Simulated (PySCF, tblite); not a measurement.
**C₆H₁₀BBrO: geometry, infrared bands and NMR shifts**

What infrared bands and NMR shifts should C₆H₁₀BBrO (`CO[C@@H]1CCBC=C1Br`) show?

The runs use tblite 0.8.0 and PySCF 2.14.0, with density-fitted response routines of our own; the level of theory stands in each step. All values are computed, except where a source is named. Atoms are numbered from 0 throughout.

## 1. The starting structure

19 atoms, charge 0, multiplicity 1; geometry from: force field or distance geometry start.

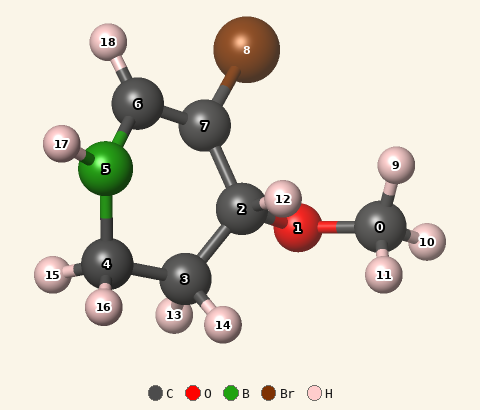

As it starts; carbon dark grey, oxygen red, boron green, bromine brown, hydrogen pink, atoms numbered; sticks join atoms by distance.

## 2. Optimising the geometry with GFN2-xTB

The job: settings as JSON, then the geometry in Å.

```
{"job": {"kind": "relax", "xc": "GFN2-xTB", "basis": "xTB"}, "charge": 0, "multiplicity": 1}
C      2.702600     0.408100     0.045600
O      1.603500     0.482000    -0.856400
C      0.443800     0.157200    -0.120800
C     -0.190000    -1.081300    -0.589500
C     -1.601100    -1.382000    -0.219300
B     -2.112500    -0.243400     0.751500
C     -1.650800     1.215800     0.418100
C     -0.393000     1.369500    -0.000700
Br     0.229300     3.111100    -0.427900
H      2.593100     1.109600     0.888700
H      3.640000     0.636100    -0.468600
H      2.765000    -0.622100     0.448100
H      0.808900    -0.030000     0.932600
H      0.006700    -1.178400    -1.693000
H      0.413600    -1.932500    -0.150500
H     -2.213700    -1.330400    -1.161100
H     -1.676600    -2.387000     0.227400
H     -3.070700    -0.377300     1.435500
H     -2.307700     2.084500     0.533000
```

Run with:

```sh
> OMP_NUM_THREADS=1 python probes_run.py task.json out
```

The driver reads the jobs from task.json and runs them one after another.

The program printed:

```text
step      E/eV     max force
  0    -741.89209    3.776
  1    -742.20959    1.165
  2    -742.29033    0.833
  3    -742.36902    0.616
  4    -742.41411    0.558
  5    -742.44872    0.405
  6    -742.47055    0.360
  7    -742.49342    0.320
  8    -742.51422    0.304
  9    -742.53043    0.249
 10    -742.54023    0.176
 11    -742.54687    0.180
 12    -742.55462    0.237
 13    -742.56400    0.273
 14    -742.57290    0.256
 15    -742.58043    0.200
 16    -742.58702    0.171
 17    -742.59261    0.158
 18    -742.59720    0.161
 19    -742.60126    0.151
 20    -742.60562    0.162
 21    -742.61042    0.171
 22    -742.61451    0.116
 23    -742.61718    0.106
 24    -742.61919    0.097
 25    -742.62142    0.129
 26    -742.62392    0.133
 27    -742.62649    0.128
 28    -742.62941    0.146
 29    -742.63365    0.190
 30    -742.64028    0.257
 31    -742.64935    0.297
 32    -742.65936    0.303
 33    -742.66922    0.230
 34    -742.67954    0.300
 35    -742.69152    0.359
 36    -742.70493    0.287
 37    -742.70683    0.531
 38    -742.72094    0.411
 39    -742.73300    0.218
 40    -742.74090    0.228
 41    -742.75204    0.287
 42    -742.75946    0.248
 43    -742.76848    0.228
 44    -742.77448    0.196
 45    -742.77805    0.211
 46    -742.78286    0.168
 47    -742.78722    0.134
 48    -742.78960    0.087
 49    -742.79064    0.073
 50    -742.79144    0.076
 51    -742.79217    0.077
 52    -742.79273    0.058
 53    -742.79312    0.040
 54    -742.79342    0.044
 55    -742.79368    0.035
 56    -742.79388    0.028
 57    -742.79399    0.023
 58    -742.79406    0.023
 59    -742.79414    0.022
 60    -742.79422    0.020
 61    -742.79429    0.021
 62    -742.79436    0.017
 63    -742.79444    0.020
 64    -742.79453    0.023
 65    -742.79464    0.025
 66    -742.79477    0.027
 67    -742.79489    0.022
 68    -742.79501    0.022
 69    -742.79512    0.024
 70    -742.79522    0.028
 71    -742.79531    0.028
 72    -742.79540    0.024
 73    -742.79548    0.022
 74    -742.79554    0.021
 75    -742.79560    0.016
 76    -742.79566    0.018
 77    -742.79571    0.016
 78    -742.79577    0.019
 79    -742.79582    0.021
 80    -742.79587    0.020
 81    -742.79593    0.020
 82    -742.79604    0.028
 83    -742.79622    0.042
 84    -742.79647    0.047
 85    -742.79674    0.043
 86    -742.79697    0.037
 87    -742.79717    0.037
 88    -742.79741    0.040
 89    -742.79774    0.037
 90    -742.79805    0.041
 91    -742.79826    0.039
 92    -742.79844    0.034
 93    -742.79863    0.032
 94    -742.79877    0.030
 95    -742.79887    0.019
 96    -742.79891    0.017
 97    -742.79895    0.015
 98    -742.79899    0.013
 99    -742.79903    0.013
100    -742.79905    0.013
101    -742.79908    0.013
102    -742.79910    0.012
103    -742.79913    0.013
104    -742.79919    0.017
105    -742.79928    0.017
106    -742.79939    0.021
107    -742.79954    0.031
108    -742.79978    0.043
109    -742.80017    0.067
110    -742.80070    0.103
111    -742.79608    0.395
112    -742.80177    0.062
113    -742.80240    0.072
114    -742.80343    0.213
115    -742.80453    0.055
116    -742.80531    0.061
117    -742.79958    0.468
118    -742.80684    0.047
119    -742.80759    0.052
120    -742.79898    0.523
121    -742.80875    0.053
122    -742.80952    0.057
123    -742.80203    0.532
124    -742.81099    0.057
125    -742.81189    0.067
126    -742.80929    0.414
127    -742.81371    0.068
128    -742.81455    0.079
129    -742.81518    0.275
130    -742.81680    0.093
131    -742.81761    0.079
132    -742.82005    0.160
133    -742.82125    0.056
134    -742.82222    0.069
135    -742.82288    0.119
136    -742.82383    0.081
137    -742.82468    0.077
138    -742.82578    0.099
139    -742.82692    0.084
140    -742.82754    0.065
141    -742.82814    0.055
142    -742.82870    0.040
143    -742.82914    0.035
144    -742.82938    0.035
145    -742.82954    0.038
146    -742.82966    0.029
147    -742.82977    0.023
148    -742.82986    0.023
149    -742.82993    0.020
150    -742.82999    0.019
151    -742.83007    0.019
152    -742.83014    0.017
153    -742.83021    0.019
154    -742.83028    0.023
155    -742.83035    0.023
156    -742.83040    0.020
157    -742.83044    0.014
158    -742.83047    0.015
159    -742.83050    0.014
160    -742.83053    0.012
161    -742.83055    0.009
```

Along the way: (not every step is listed)

| step | energy from step 0 (eV) | largest force (eV/Å) |
| --- | --- | --- |
| 0 | 0.0000 | 3.7759 |
| 1 | -0.3175 | 1.1651 |
| 2 | -0.3982 | 0.8327 |
| 3 | -0.4769 | 0.6162 |
| 4 | -0.5220 | 0.5578 |
| 5 | -0.5566 | 0.4052 |
| 6 | -0.5785 | 0.3597 |
| 7 | -0.6013 | 0.3199 |
| 8 | -0.6221 | 0.3043 |
| 22 | -0.7224 | 0.1160 |
| 36 | -0.8128 | 0.2870 |
| 50 | -0.8993 | 0.0761 |
| 64 | -0.9024 | 0.0230 |
| 78 | -0.9037 | 0.0187 |
| 92 | -0.9063 | 0.0339 |
| 106 | -0.9073 | 0.0211 |
| 120 | -0.9069 | 0.5233 |
| 134 | -0.9301 | 0.0687 |
| 148 | -0.9378 | 0.0234 |
| 156 | -0.9383 | 0.0195 |
| 157 | -0.9383 | 0.0137 |
| 158 | -0.9384 | 0.0149 |
| 159 | -0.9384 | 0.0139 |
| 160 | -0.9384 | 0.0117 |
| 161 | -0.9385 | 0.0090 |

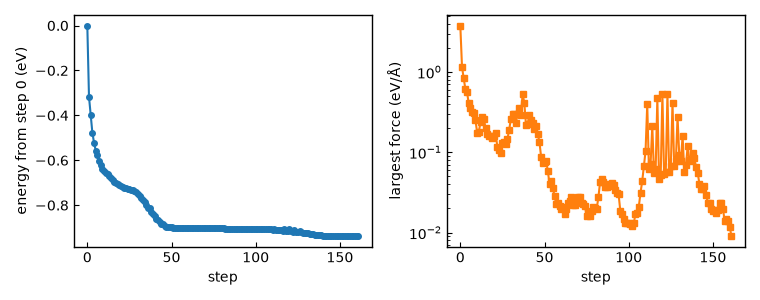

Energy and largest force along the relaxation.

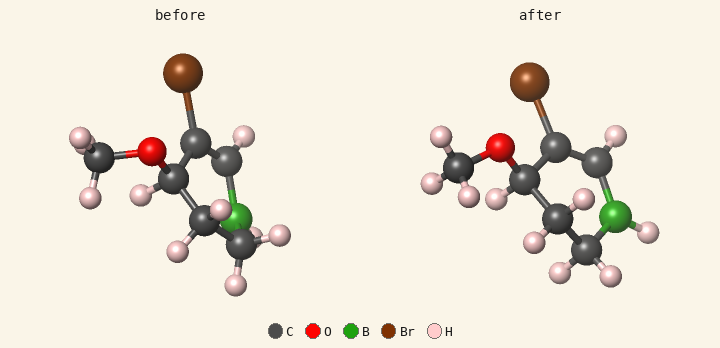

The geometry before (left) and after (right).

Close pairs (by a distance rule), those that changed most:

| bond | before (Å) | after (Å) | change (Å) |
| --- | --- | --- | --- |
| C2–C3 | 1.468 | 1.534 | +0.066 |
| C3–C4 | 1.490 | 1.531 | +0.041 |
| C3–H14 | 1.132 | 1.093 | -0.039 |
| C4–H15 | 1.125 | 1.092 | -0.033 |
| C3–H13 | 1.125 | 1.093 | -0.033 |
| B5–C6 | 1.566 | 1.536 | -0.030 |
| C2–C7 | 1.478 | 1.503 | +0.025 |
| C0–O1 | 1.424 | 1.401 | -0.022 |

The end geometry stands in the next job.

## 3. Vibrational analysis with GFN2-xTB

The job: settings as JSON, then the geometry in Å.

```
{"job": {"kind": "ir", "xc": "GFN2-xTB", "basis": "xTB"}, "charge": 0, "multiplicity": 1}
C      2.808983     0.130359    -0.171405
O      1.625830     0.828510    -0.448189
C      0.459626     0.329409     0.170369
C     -0.094440    -0.922784    -0.521262
C     -1.417477    -1.361793     0.110846
B     -2.461309    -0.186475     0.222646
C     -1.888408     1.237880     0.167559
C     -0.565210     1.429303     0.153138
Br     0.190157     3.167433     0.175046
H      2.957944     0.013301     0.909295
H      3.616313     0.732950    -0.583606
H      2.822472    -0.858804    -0.642387
H      0.682125     0.087302     1.230110
H     -0.250640    -0.684160    -1.575903
H      0.648705    -1.721635    -0.462392
H     -1.803020    -2.228417    -0.429246
H     -1.216607    -1.718109     1.128523
H     -3.602446    -0.379877     0.386613
H     -2.522403     2.114859     0.172780
```

The program printed:

```text
mode    cm-1     km/mol
  1      51.5      0.08
  2      68.9      2.87
  3     138.5      0.77
  4     161.1      0.35
  5     193.0      3.91
  6     206.2      1.78
  7     245.4      0.76
  8     286.8      1.27
  9     362.5      5.56
 10     413.0      1.47
 11     462.6      5.79
 12     492.8      6.19
 13     570.6      1.46
 14     621.0      4.30
 15     709.1     32.54
 16     786.8     36.48
 17     853.4      4.10
 18     877.9     60.90
 19     920.7     31.55
 20     926.9      4.37
 21     962.6      2.70
 22    1020.6     22.74
 23    1029.4      1.07
 24    1086.4      7.29
 25    1122.6     63.73
 26    1131.8     19.56
 27    1136.3     16.47
 28    1165.7      5.69
 29    1184.4    132.54
 30    1208.6    100.70
 31    1269.8     68.44
 32    1279.0     12.07
 33    1294.7     42.68
 34    1309.3     23.40
 35    1339.0     14.68
 36    1409.4      1.26
 37    1459.3     10.39
 38    1470.1      5.72
 39    1484.9      4.45
 40    1492.0      4.42
 41    1603.3    263.23
 42    2658.8    150.87
 43    2760.0     43.38
 44    2905.2     44.77
 45    2920.3     26.34
 46    2928.7     43.61
 47    2963.3     53.43
 48    2982.1     30.73
 49    2987.7     43.68
 50    3029.1     11.80
 51    3063.1     26.49
```

The strongest bands and the atoms that carry them (share of the mass-weighted mode):

| cm⁻¹ | km/mol | atoms |
| --- | --- | --- |
| 878 | 60.9 | H18 58 %, C6 16 % |
| 1123 | 63.7 | O1 36 %, C0 20 %, C2 14 % |
| 1184 | 132.5 | B5 25 %, H16 13 %, H14 13 % |
| 1209 | 100.7 | B5 29 %, H15 22 % |
| 1270 | 68.4 | H18 29 %, H12 28 % |
| 1603 | 263.2 | C7 52 %, C6 45 % |
| 2659 | 150.9 | H17 92 % |
| 2963 | 53.4 | H14 81 % |

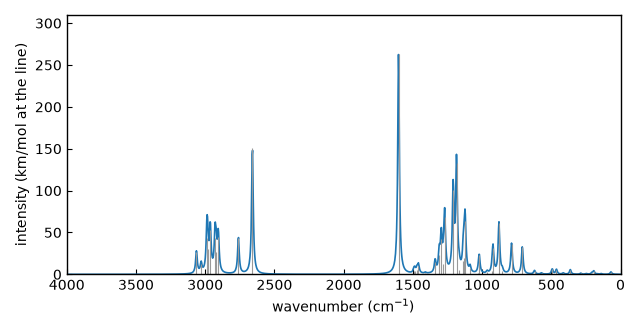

The infrared spectrum from these modes, unscaled. Lines are broadened to a width of 14 cm⁻¹ (Lorentzian).

## 4. NMR shieldings: PBE0/pcSseg-1

The job, as its differences from that of step 3:

```diff
@@ -1,2 +1,2 @@
-{"job": {"kind": "ir", "xc": "GFN2-xTB", "basis": "xTB"}, "charge": 0, "multiplicity": 1}
+{"job": {"kind": "nmr", "xc": "PBE0", "basis": "pcSseg-1"}, "charge": 0, "multiplicity": 1}
 C      2.808983     0.130359    -0.171405
```

Method: GIAO PBE0/pcSseg-1 NMR shielding, non-relativistic, gas phase.

The program printed:

```text
coarse grid: 73496 points
cycle   1  E = -2907.7363851176  dE =  2.359e-02  |g| = 9.487e-01  |ddm| = 4.080e+00
cycle   2  E = -2907.6226640982  dE =  1.137e-01  |g| = 1.057e+00  |ddm| = 1.567e+00
cycle   3  E = -2907.8239095137  dE = -2.012e-01  |g| = 2.803e-01  |ddm| = 1.198e+00
cycle   4  E = -2907.8396204939  dE = -1.571e-02  |g| = 9.659e-02  |ddm| = 2.945e-01
cycle   5  E = -2907.8416787443  dE = -2.058e-03  |g| = 2.463e-02  |ddm| = 1.103e-01
cycle   6  E = -2907.8417996334  dE = -1.209e-04  |g| = 7.100e-03  |ddm| = 2.569e-02
cycle   7  E = -2907.8418100831  dE = -1.045e-05  |g| = 1.494e-03  |ddm| = 7.775e-03
cycle   8  E = -2907.8418106292  dE = -5.462e-07  |g| = 5.715e-04  |ddm| = 2.589e-03
final grid: 156464 points
cycle   9  E = -2907.8417908135  dE =  4.113e-08  |g| = 8.573e-04  |ddm| = 2.868e-03
cycle  10  E = -2907.8417905140  dE =  2.995e-07  |g| = 1.372e-03  |ddm| = 2.570e-03
cycle  11  E = -2907.8417910165  dE = -5.025e-07  |g| = 1.239e-04  |ddm| = 1.546e-03
cycle  12  E = -2907.8417910201  dE = -3.581e-09  |g| = 2.346e-05  |ddm| = 1.243e-04
cycle  13  E = -2907.8417910202  dE = -1.273e-10  |g| = 4.530e-06  |ddm| = 2.586e-05
converged SCF energy = -2907.8417910202

GIAO shielding tensors (ppm)
atom      isotropic    diamagn.    paramagn.     s11        s22        s33       span
  0 C      128.291     243.682    -115.391     93.918    107.293    183.663     89.745
  1 O      278.642     395.462    -116.820    234.999    268.521    332.406     97.406
  2 C      101.288     246.492    -145.204     81.632     91.018    131.213     49.581
  3 C      154.376     249.329     -94.953    137.994    156.799    168.335     30.341
  4 C      163.165     250.795     -87.630    143.198    162.147    184.151     40.953
  5 B       33.517     190.011    -156.494    -31.821      6.727    125.644    157.465
  6 C       43.871     251.038    -207.166    -64.056     41.742    153.928    217.984
  7 C       -7.856     255.463    -263.319   -105.189      0.346     81.275    186.465
  8 Br    1869.604    3120.825   -1251.222   1329.102   1691.995   2587.713   1258.611
  9 H       28.544      28.995      -0.451     24.540     26.074     35.017     10.477
 10 H       27.667      27.762      -0.095     23.230     25.313     34.458     11.229
 11 H       27.966      29.639      -1.673     23.085     26.168     34.644     11.559
 12 H       28.047      32.317      -4.270     26.325     27.585     30.232      3.907
 13 H       30.406      32.134      -1.728     26.460     29.993     34.764      8.304
 14 H       29.372      32.536      -3.164     23.228     30.282     34.607     11.379
 15 H       29.750      29.126       0.624     24.822     27.843     36.585     11.763
 16 H       30.869      30.364       0.505     25.712     29.652     37.243     11.531
 17 H       24.842      28.868      -4.026     21.231     26.117     27.179      5.948
 18 H       24.300      29.829      -5.529     20.902     21.807     30.189      9.287
```

It took 62 s on 1 thread of Arm Neoverse V2, shared host; peak memory 1 GiB.

The references, computed at this level on geometries of the same kind, shield at (ppm): 1H TMS 31.72, 13C TMS 186.9, 17O H2O 336.1, 11B BF3·OEt2 100.1, 79Br HBr 2622. Their shielding less the atom's gives the shift. The references are single molecules in the gas phase, so shifts against H2O, NH3, PH3, H3PO4 or CFCl3 are not on the usual liquid scales and can be off by tens of ppm. Atoms listed in one row are averaged.

| atoms | environment | σ (ppm) | δ (ppm) | δ scaled to CDCl3 |
| --- | --- | --- | --- | --- |
| C7 | fully substituted alkene carbon | -7.9 | 194.8 | 173.3 |
| C6 | alkene CH | 43.9 | 143.1 | 137.7 |
| C2 | allylic sp3 CH bonded to O | 101.3 | 85.6 | 81.7 |
| C0 | methyl carbon bonded to O | 128.3 | 58.6 | 55.3 |
| C3 | sp3 CH2 in a ring | 154.4 | 32.5 | 29.9 |
| C4 | sp3 CH2 bonded to B | 163.2 | 23.8 | 21.3 |
| H18 | hydrogen on an alkene CH | 24.30 | 7.42 | 7.10 |
| H17 | hydrogen on a boron bonded to 2 C, in a 6-membered ring | 24.84 | 6.87 | – |
| H12 | hydrogen on an allylic sp3 CH bonded to O | 28.05 | 3.67 | 3.56 |
| H9, H10, H11 | hydrogen on a methyl carbon bonded to O | 28.06 | 3.66 | 3.55 |
| H14 | hydrogen on an sp3 CH2 in a ring | 29.37 | 2.34 | 2.32 |
| H15 | hydrogen on an sp3 CH2 bonded to B | 29.75 | 1.97 | 1.96 |
| H13 | hydrogen on an sp3 CH2 in a ring | 30.41 | 1.31 | 1.34 |
| H16 | hydrogen on an sp3 CH2 bonded to B | 30.87 | 0.85 | 0.90 |
| O1 | ether oxygen | 278.6 | 57.4 | – |
| B5 | boron bonded to 2 C, H, in a 6-membered ring | 33.5 | 66.6 | – |
| Br8 | bromine bonded to C | 1870 | 752 | – |

The scaled column applies a straight-line fit of computed shieldings to shifts measured in CDCl3, with any fitted terms for Cl, Br or S neighbours (root-mean-square error 0.16 ppm for H, 1.9 ppm for C).

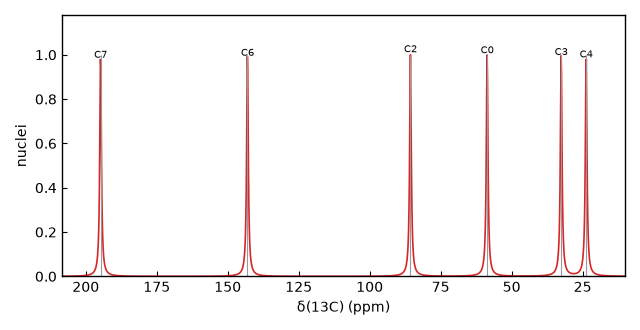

13C lines at the computed shifts, without couplings. Lines are broadened to a width of 0.68 ppm (Lorentzian).

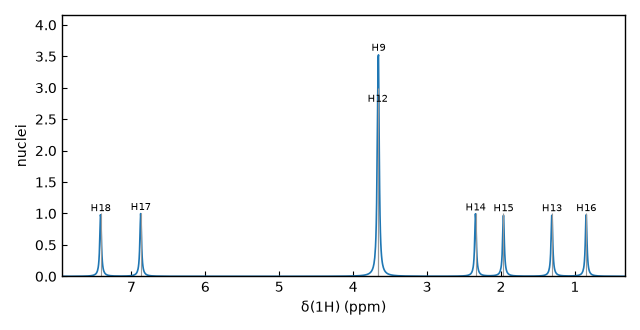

1H lines at the computed shifts, without couplings. Lines are broadened to a width of 0.03 ppm (Lorentzian).

Charges from the same density, by scheme (e):

| atoms | Mulliken | IAO | Hirshfeld | ESP fit |
| --- | --- | --- | --- | --- |
| C0 | -0.02 | -0.20 | -0.04 | -0.31 |
| O1 | -0.51 | -0.39 | -0.14 | -0.35 |
| C2 | 0.14 | 0.08 | 0.04 | 0.53 |
| C3 | -0.17 | -0.26 | -0.07 | -0.04 |
| C4 | -0.46 | -0.41 | -0.14 | -0.28 |
| B5 | 0.41 | 0.14 | 0.15 | 0.34 |
| C6 | -0.20 | -0.31 | -0.14 | -0.16 |
| C7 | -0.20 | 0.01 | 0.04 | -0.30 |
| Br8 | -0.04 | 0.04 | -0.01 | 0.00 |

IAO charges:

C0 -0.20; O1 -0.39; C2 0.08; C3 -0.26; C4 -0.41; B5 0.14; C6 -0.31; C7 0.01; Br8 0.04; H9 0.12; H10 0.16; H11 0.12; H12 0.12; H13 0.14; H14 0.13; H15 0.15; H16 0.16; H17 0.01; H18 0.17

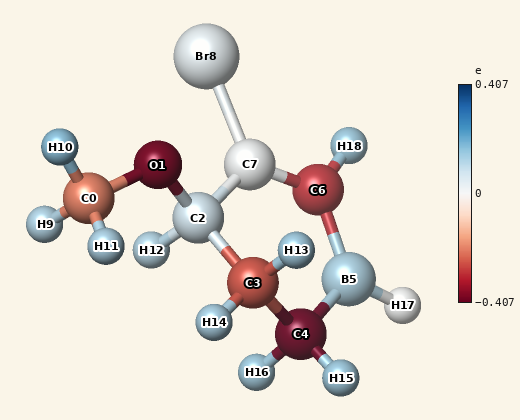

IAO charges, as colours on the atoms.

Mayer bond orders: C0–O1 0.93, O1–C2 0.92, C2–C3 1.02, C3–C4 1.04, C4–B5 0.97, B5–C6 1.02, C6–C7 1.77, C7–Br8 1.13, C7–C2 0.91.

Ring of atoms C2, C3, C4, B5, C6, C7: NICS(0) 1.2, NICS(1) -2.3, NICS(1)zz 2.4 ppm (means of both faces).

Orbitals, density, ELF and potential are computed afterwards from the orbital file.

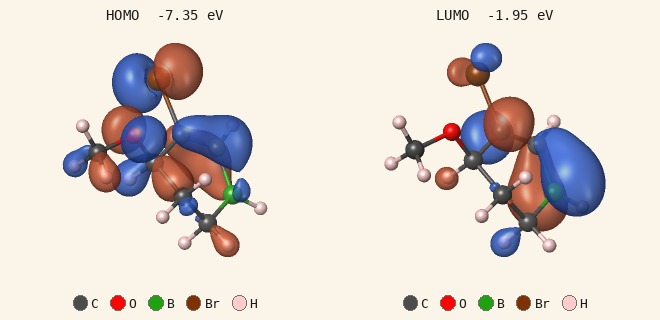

PBE0/pcSseg-1 orbitals near the gap, drawn at the value that encloses 70 % of each; the two colours are the two signs.

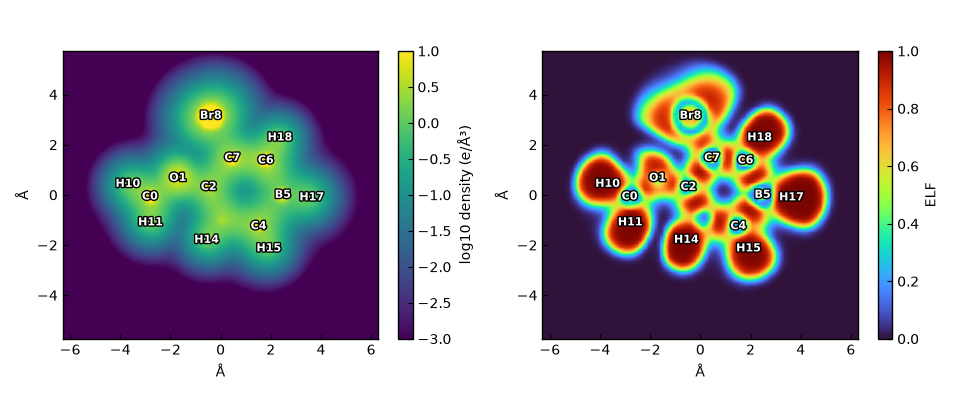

Density (left) and ELF (right) in a plane through or near 14 of the atoms.

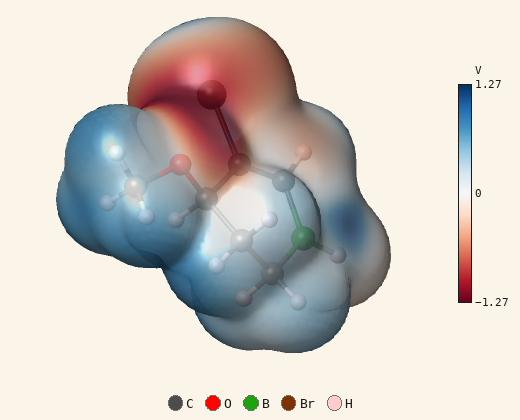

Electrostatic potential on the surface of density 0.002 e/bohr³; red is low, blue high. It runs from -1.27 V near O1 to 0.91 V near B5.

## 5. Outcome

```
                                                              quantity                                               value
                             strongest single infrared mode (GFN2-xTB)                               1603 cm⁻¹, 263 km/mol
                                          zero-point energy (GFN2-xTB)                                       92.9 kcal/mol
                                13C shifts against TMS (PBE0/pcSseg-1)            194.8, 143.1, 85.6, 58.6, 32.5, 23.8 ppm
1H shifts against TMS (PBE0/pcSseg-1, means over atoms taken as alike)  7.42, 6.87, 3.67, 3.66, 2.34, 1.97, 1.31, 0.85 ppm
                                17O shifts against H2O (PBE0/pcSseg-1)                                            57.4 ppm
                           11B shifts against BF3·OEt2 (PBE0/pcSseg-1)                                            66.6 ppm
                               79Br shifts against HBr (PBE0/pcSseg-1)                                             752 ppm
                                 surface potential, least and greatest                                  -1.27 V and 0.91 V
```

Relaxing lowered the energy by 0.938 eV in 161 steps; the close pair that moved most is C2–C3, from 1.468 to 1.534 Å. No mode is imaginary among the 51: a minimum at this level. The strongest single mode, at 1603 cm⁻¹, moves mainly C7 and C6. Unscaled tight-binding wavenumbers are off by several per cent, some by more. Its intensities can rank the bands wrongly. C7 stands next to heavy halogen, whose spin-orbit shielding this run leaves out, so the computed shift lies too far downfield, most of all for carbon beside Br or I. The most deshielded hydrogen is H18 (hydrogen on an alkene CH), at 7.42 ppm: olefinic region. At PBE0/pcSseg-1: The largest span, 1259 ppm, is at Br8, where the paramagnetic term is -1251 ppm. At PBE0/pcSseg-1, counted by nearest atom on the grid, the HOMO lies on Br8 25 %; O1 24 %, the LUMO on B5 33 %; C7 28 %. Spin-orbit coupling is left out, which matters for shieldings and couplings at and beside the heavy atoms.
